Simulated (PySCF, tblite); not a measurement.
# C₅H₈Ge: geometry, infrared bands and NMR shifts

Wanted: the infrared bands and NMR shifts of C₅H₈Ge (`C#[C][GeH2][CH2]C=C`), by calculation.

Programs: tblite 0.8.0 and PySCF 2.14.0, with density-fitted response routines of our own. Each step states its level of theory. These are calculated values for one molecule in the gas phase, unless marked as measured. Atoms are numbered from 0 throughout.

### Step 1. The starting structure

14 atoms, charge 0, multiplicity 1; geometry from: force field or distance geometry start.

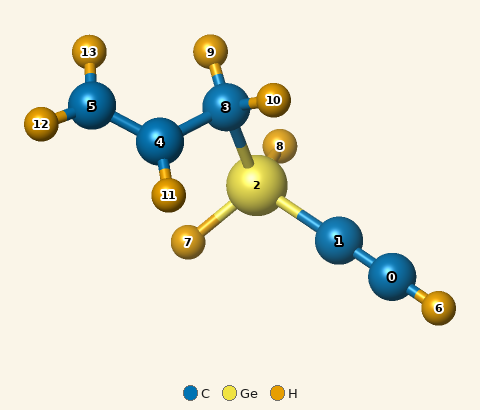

As it starts; carbon blue, germanium yellow, hydrogen amber, atoms numbered; sticks join atoms by distance.

### Step 2. Geometry optimisation with GFN2-xTB

The job: settings as JSON, then the geometry in Å.

```
{"job": {"kind": "relax", "xc": "GFN2-xTB", "basis": "xTB"}, "charge": 0, "multiplicity": 1}
C      3.369400    -0.555000     0.418700
C      2.399700    -0.042500    -0.126000
Ge     0.908700     0.740400    -0.975600
C     -0.408900     1.067600     0.424500
C     -1.332900    -0.123400     0.405200
C     -2.628300     0.078500     0.164600
H      4.218100    -0.992100     0.881900
H      0.318500    -0.301700    -1.972900
H      1.254400     2.065900    -1.678800
H     -0.960900     2.010000     0.298200
H      0.096500     1.013300     1.433200
H     -0.920400    -1.114600     0.564000
H     -3.374000    -0.681200     0.130000
H     -2.940600     1.114400     0.010800
```

Started as:

```bash
OMP_NUM_THREADS=1 python probes_run.py task.json out
```

This one command runs all jobs of the session in turn.

Output:

```text
step      E/eV     max force
  0    -450.87269    2.423
  1    -450.85515    5.695
  2    -450.98356    1.058
  3    -451.00278    1.095
  4    -451.02637    0.535
  5    -451.05382    0.350
  6    -451.06281    0.284
  7    -451.07719    0.313
  8    -451.08479    0.307
  9    -451.09411    0.239
 10    -451.09929    0.186
 11    -451.10244    0.134
 12    -451.10434    0.142
 13    -451.10635    0.113
 14    -451.10826    0.111
 15    -451.10969    0.091
 16    -451.11074    0.085
 17    -451.11170    0.082
 18    -451.11267    0.090
 19    -451.11361    0.091
 20    -451.11453    0.099
 21    -451.11543    0.107
 22    -451.11624    0.079
 23    -451.11687    0.071
 24    -451.11737    0.062
 25    -451.11783    0.062
 26    -451.11831    0.065
 27    -451.11881    0.073
 28    -451.11929    0.080
 29    -451.11972    0.064
 30    -451.12013    0.058
 31    -451.12056    0.066
 32    -451.12116    0.106
 33    -451.12199    0.129
 34    -451.12288    0.105
 35    -451.12352    0.056
 36    -451.12391    0.051
 37    -451.12423    0.064
 38    -451.12458    0.076
 39    -451.12491    0.056
 40    -451.12510    0.030
 41    -451.12519    0.023
 42    -451.12528    0.027
 43    -451.12540    0.033
 44    -451.12554    0.032
 45    -451.12566    0.034
 46    -451.12576    0.034
 47    -451.12590    0.040
 48    -451.12613    0.057
 49    -451.12646    0.059
 50    -451.12678    0.039
 51    -451.12704    0.034
 52    -451.12727    0.037
 53    -451.12756    0.056
 54    -451.12798    0.068
 55    -451.12847    0.061
 56    -451.12894    0.064
 57    -451.12947    0.067
 58    -451.13018    0.073
 59    -451.13109    0.083
 60    -451.13195    0.058
 61    -451.13256    0.050
 62    -451.13297    0.057
 63    -451.13330    0.089
 64    -451.13383    0.078
 65    -451.13488    0.063
 66    -451.13544    0.055
 67    -451.13575    0.045
 68    -451.13604    0.043
 69    -451.13643    0.044
 70    -451.13678    0.045
 71    -451.13712    0.045
 72    -451.13751    0.053
 73    -451.13806    0.086
 74    -451.13884    0.078
 75    -451.13974    0.175
 76    -451.14081    0.105
 77    -451.14257    0.117
 78    -451.14531    0.152
 79    -451.14734    0.140
 80    -451.15042    0.108
 81    -451.15173    0.130
 82    -451.15340    0.090
 83    -451.15453    0.077
 84    -451.15615    0.121
 85    -451.15680    0.093
 86    -451.15721    0.063
 87    -451.15747    0.048
 88    -451.15770    0.057
 89    -451.15812    0.053
 90    -451.15840    0.051
 91    -451.15878    0.049
 92    -451.15914    0.046
 93    -451.15938    0.048
 94    -451.15963    0.068
 95    -451.15986    0.063
 96    -451.16013    0.029
 97    -451.16026    0.022
 98    -451.16035    0.049
 99    -451.16043    0.041
100    -451.16052    0.033
101    -451.16064    0.027
102    -451.16076    0.022
103    -451.16086    0.025
104    -451.16093    0.035
105    -451.16100    0.029
106    -451.16108    0.037
107    -451.16120    0.029
108    -451.16137    0.035
109    -451.16152    0.027
110    -451.16162    0.025
111    -451.16169    0.033
112    -451.16175    0.020
113    -451.16180    0.018
114    -451.16185    0.024
115    -451.16193    0.041
116    -451.16207    0.058
117    -451.16228    0.052
118    -451.16249    0.037
119    -451.16267    0.030
120    -451.16283    0.027
121    -451.16300    0.032
122    -451.16316    0.030
123    -451.16332    0.030
124    -451.16348    0.027
125    -451.16364    0.036
126    -451.16377    0.030
127    -451.16388    0.024
128    -451.16393    0.022
129    -451.16397    0.023
130    -451.16403    0.018
131    -451.16411    0.025
132    -451.16421    0.028
133    -451.16431    0.029
134    -451.16439    0.027
135    -451.16445    0.020
136    -451.16449    0.018
137    -451.16452    0.013
138    -451.16455    0.012
139    -451.16459    0.013
140    -451.16461    0.008
```

Along the way: (not every step is listed) (the energy doesn't fall at every step)

```csv
step,energy from step 0 (eV),largest force (eV/Å)
0,0.0000,2.4230
1,0.0175,5.6952
2,-0.1109,1.0576
3,-0.1301,1.0948
4,-0.1537,0.5345
5,-0.1811,0.3502
6,-0.1901,0.2844
7,-0.2045,0.3132
8,-0.2121,0.3067
20,-0.2418,0.0991
32,-0.2485,0.1057
44,-0.2529,0.0321
56,-0.2563,0.0644
68,-0.2634,0.0434
80,-0.2777,0.1082
92,-0.2865,0.0456
104,-0.2882,0.0347
116,-0.2894,0.0576
128,-0.2912,0.0218
135,-0.2918,0.0199
136,-0.2918,0.0177
137,-0.2918,0.0128
138,-0.2919,0.0124
139,-0.2919,0.0129
140,-0.2919,0.0083
```

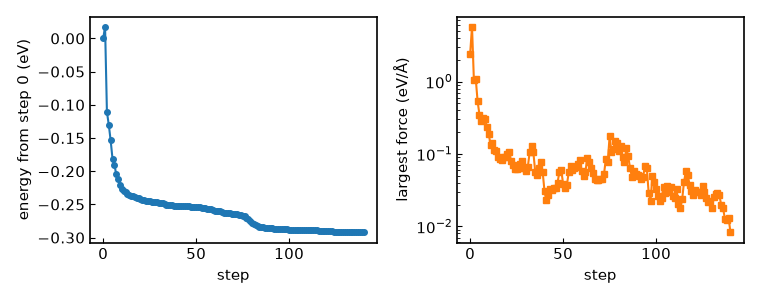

Energy and largest force along the relaxation.

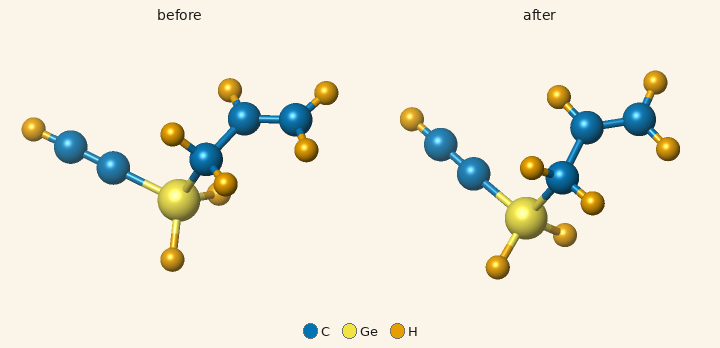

The geometry before (left) and after (right).

Close pairs (by a distance rule), those that changed most:

```csv
bond,before (Å),after (Å),change (Å)
Ge2–H7,1.558,1.502,-0.057
Ge2–C3,1.950,1.988,+0.038
C3–H10,1.130,1.093,-0.037
Ge2–H8,1.540,1.506,-0.034
C0–C1,1.225,1.203,-0.022
C3–C4,1.508,1.486,-0.021
C5–H13,1.093,1.079,-0.014
C1–Ge2,1.886,1.899,+0.013
```

The end geometry stands in the next job.

### Step 3. Infrared spectrum with GFN2-xTB

The job: settings as JSON, then the geometry in Å.

```
{"job": {"kind": "ir", "xc": "GFN2-xTB", "basis": "xTB"}, "charge": 0, "multiplicity": 1}
C      2.957195    -1.004397     0.273362
C      2.202835    -0.206935    -0.218501
Ge     0.973991     1.046212    -0.943075
C     -0.528562     1.322184     0.329085
C     -1.203344     0.032728     0.630984
C     -2.416464    -0.291075     0.220617
H      3.624404    -1.702301     0.694123
H      0.503341     0.496119    -2.258784
H      1.733643     2.320805    -1.199875
H     -1.233755     2.036511    -0.097396
H     -0.115338     1.753271     1.244180
H     -0.617545    -0.671010     1.210128
H     -2.862106    -1.243758     0.450880
H     -3.018972     0.391199    -0.357895
```

Output:

```text
mode    cm-1     km/mol
  1      39.0      0.15
  2      70.7      0.09
  3      97.0      0.06
  4     194.7      0.07
  5     206.0      1.37
  6     277.2     16.54
  7     390.1     10.88
  8     421.2     50.86
  9     507.0     26.36
 10     533.9     32.49
 11     609.3      9.18
 12     645.8     92.09
 13     680.1     53.85
 14     683.9     86.80
 15     704.9    143.61
 16     789.8    107.66
 17     822.8    191.11
 18     884.9     15.52
 19     949.3     12.33
 20    1013.0     11.33
 21    1045.4     15.12
 22    1161.2     37.64
 23    1187.0      2.84
 24    1292.0      3.34
 25    1409.9      5.70
 26    1441.0      0.50
 27    1709.2     21.71
 28    1944.3    322.59
 29    2008.5    485.32
 30    2185.4     16.04
 31    2938.9     34.62
 32    2969.7     27.07
 33    3039.5     38.16
 34    3091.6     29.28
 35    3122.7     47.89
 36    3343.6      0.03
```

Which atoms move in the most intense modes:

```csv
cm⁻¹,km/mol,atoms
646,92.1,"H8 26 %, H7 25 %, H6 21 %"
680,53.9,"H6 64 %, C0 12 %"
684,86.8,"H6 67 %, H7 14 %, C0 12 %"
705,143.6,"H8 32 %, C3 18 %, C4 12 %"
790,107.7,"C3 26 %, H10 25 %, H9 21 %, H7 14 %"
823,191.1,"H7 49 %, H8 48 %"
1944,322.6,"H8 75 %, H7 24 %"
2008,485.3,"H7 74 %, H8 24 %"
```

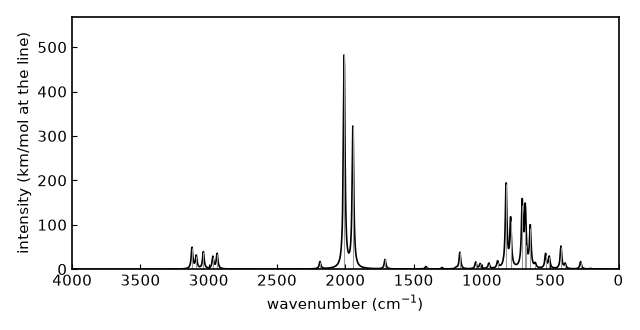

The infrared spectrum from these modes, unscaled. Lines are broadened to a width of 14 cm⁻¹ (Lorentzian).

### Step 4. Shielding tensors: PBE0/pcSseg-1

The job, as its differences from that of step 3:

```diff
@@ -1,2 +1,2 @@
-{"job": {"kind": "ir", "xc": "GFN2-xTB", "basis": "xTB"}, "charge": 0, "multiplicity": 1}
+{"job": {"kind": "nmr", "xc": "PBE0", "basis": "pcSseg-1"}, "charge": 0, "multiplicity": 1}
 C      2.957195    -1.004397     0.273362
```

Level: GIAO PBE0/pcSseg-1 NMR shielding, non-relativistic, gas phase.

Output:

```text
coarse grid: 53096 points
cycle   1  E = -2271.4069716641  dE = -9.983e-02  |g| = 9.618e-01  |ddm| = 3.583e+00
cycle   2  E = -2271.3783042712  dE =  2.867e-02  |g| = 9.982e-01  |ddm| = 1.255e+00
cycle   3  E = -2271.5016747393  dE = -1.234e-01  |g| = 7.844e-02  |ddm| = 7.391e-01
cycle   4  E = -2271.5024682785  dE = -7.935e-04  |g| = 2.419e-02  |ddm| = 7.540e-02
cycle   5  E = -2271.5025727326  dE = -1.045e-04  |g| = 1.201e-02  |ddm| = 2.294e-02
cycle   6  E = -2271.5026077298  dE = -3.500e-05  |g| = 3.329e-03  |ddm| = 1.044e-02
cycle   7  E = -2271.5026103722  dE = -2.642e-06  |g| = 1.009e-03  |ddm| = 3.149e-03
final grid: 112056 points
cycle   8  E = -2271.5026170416  dE =  4.443e-07  |g| = 1.688e-03  |ddm| = 2.285e-03
cycle   9  E = -2271.5026153692  dE =  1.672e-06  |g| = 3.058e-03  |ddm| = 3.512e-03
cycle  10  E = -2271.5026177476  dE = -2.378e-06  |g| = 2.870e-04  |ddm| = 2.310e-03
cycle  11  E = -2271.5026177685  dE = -2.081e-08  |g| = 4.270e-05  |ddm| = 2.151e-04
cycle  12  E = -2271.5026177689  dE = -4.597e-10  |g| = 1.051e-05  |ddm| = 4.353e-05
converged SCF energy = -2271.5026177689

GIAO shielding tensors (ppm)
atom      isotropic    diamagn.    paramagn.     s11        s22        s33       span
  0 C       82.274     260.159    -177.884     -5.344     -2.516    254.683    260.026
  1 C      100.830     267.913    -167.084      2.579      7.668    292.242    289.663
  2 Ge    1516.358    2753.441   -1237.083   1440.180   1498.308   1610.584    170.404
  3 C      161.446     250.255     -88.809    146.610    157.409    180.319     33.709
  4 C       43.363     256.354    -212.991    -81.082     48.060    163.110    244.192
  5 C       66.674     253.564    -186.890    -44.780     88.549    156.255    201.035
  6 H       29.891      33.485      -3.594     24.453     24.694     40.524     16.071
  7 H       27.651      28.125      -0.474     21.184     22.868     38.902     17.718
  8 H       27.281      27.232       0.049     20.425     22.201     39.217     18.792
  9 H       29.825      30.887      -1.062     25.678     28.202     35.594      9.916
 10 H       29.496      29.871      -0.375     25.390     27.646     35.452     10.062
 11 H       25.243      33.501      -8.258     22.852     23.520     29.357      6.505
 12 H       26.455      30.293      -3.839     23.310     25.317     30.736      7.426
 13 H       26.357      30.859      -4.503     22.717     25.564     30.788      8.071
```

It took 22 s on 1 thread of Arm Neoverse V1, shared host; peak memory 0.82 GiB.

Shifts follow as δ = σ(reference) − σ, with reference shieldings (ppm) from runs at the same level and on the same kind of geometry: 1H TMS 31.72, 13C TMS 186.9, 73Ge GeMe4 1331. The references are single molecules in the gas phase. Atoms listed in one row are averaged.

```csv
atoms,environment,σ (ppm),δ (ppm)
C4,alkene CH,43.4,143.6
C5,terminal =CH2 carbon,66.7,120.3
C0,terminal alkyne carbon,82.3,104.7
C1,alkyne carbon,100.8,86.1
C3,allylic sp3 CH2 bonded to Ge,161.4,25.5
H11,hydrogen on an alkene CH,25.24,6.47
H13,hydrogen on a terminal =CH2 carbon,26.36,5.36
H12,hydrogen on a terminal =CH2 carbon,26.45,5.26
"H7, H8",hydrogen on a germanium bonded to 2 C,27.47,4.25
"H9, H10",hydrogen on an allylic sp3 CH2 bonded to Ge,29.66,2.06
H6,hydrogen on a terminal alkyne carbon,29.89,1.83
Ge2,"germanium bonded to 2 C, 2 H",1516,-185
```

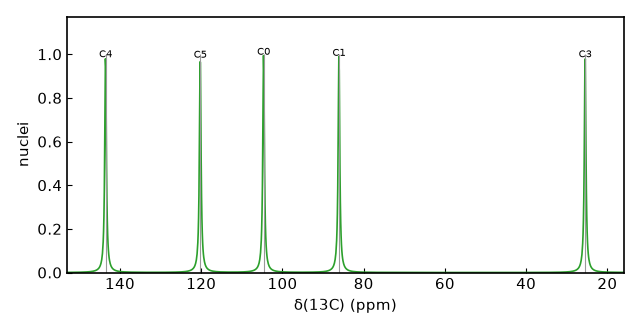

13C lines at the computed shifts, without couplings. Lines are broadened to a width of 0.47 ppm (Lorentzian).

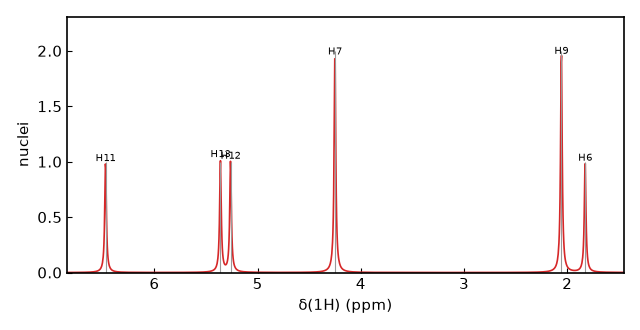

1H lines at the computed shifts, without couplings. Lines are broadened to a width of 0.02 ppm (Lorentzian).

Charges from the same density, by scheme (e):

```csv
atoms,Mulliken,IAO,Hirshfeld,ESP fit
C0,-0.30,-0.20,-0.10,-0.35
C1,-0.15,-0.30,-0.16,-0.17
Ge2,0.56,0.67,0.37,0.45
C3,-0.43,-0.49,-0.14,-0.31
C4,-0.23,-0.13,-0.04,0.01
C5,-0.15,-0.33,-0.11,-0.56
```

Hirshfeld charges:

C0 -0.10; C1 -0.16; Ge2 0.37; C3 -0.14; C4 -0.04; C5 -0.11; H6 0.09; H7 -0.06; H8 -0.07; H9 0.04; H10 0.05; H11 0.04; H12 0.04; H13 0.04

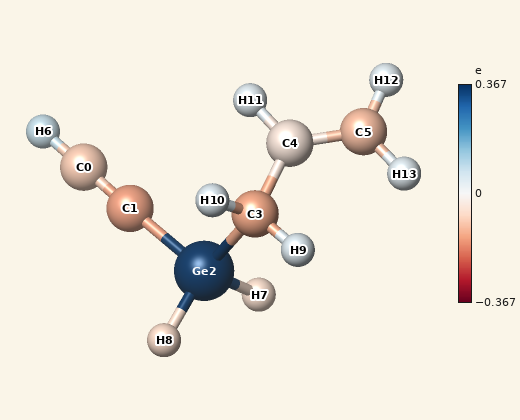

Hirshfeld charges, as colours on the atoms.

Mayer bond orders: C0–C1 2.68, C1–Ge2 0.79, Ge2–C3 0.94, C3–C4 1.03, C4–C5 1.97.

### Step 5. What came out

| quantity | value |
| --- | --- |
| strongest single infrared mode (GFN2-xTB) | 2008 cm⁻¹, 485 km/mol |
| zero-point energy (GFN2-xTB) | 63.5 kcal/mol |
| 13C shifts against TMS (PBE0/pcSseg-1) | 143.6, 120.3, 104.7, 86.1, 25.5 ppm |
| 1H shifts against TMS (PBE0/pcSseg-1, means over atoms taken as alike) | 6.47, 5.36, 5.26, 4.25, 2.06, 1.83 ppm |
| 73Ge shifts against GeMe4 (PBE0/pcSseg-1) | -185 ppm |

In words: Relaxing lowered the energy by 0.292 eV in 140 steps; the close pair that moved most is Ge2–H7, from 1.558 to 1.502 Å. No mode is imaginary among the 36: a minimum at this level. The strongest single mode, at 2008 cm⁻¹, moves mainly H7. GFN2-xTB is a fitted tight-binding method: band positions and strengths are rough. Its intensities can rank the bands wrongly. C4 (alkene CH) lies farthest downfield among carbon, at 143.6 ppm; an sp2 carbon of a C=C bond. The most deshielded hydrogen is H11 (hydrogen on an alkene CH), at 6.47 ppm: attached to an sp2 carbon and in the plane of the double bond. At PBE0/pcSseg-1: Shielding is most anisotropic at C1 (span 290 ppm, paramagnetic term -167 ppm). Spin-orbit coupling is left out, which matters for shieldings and couplings at and beside the heavy atoms.
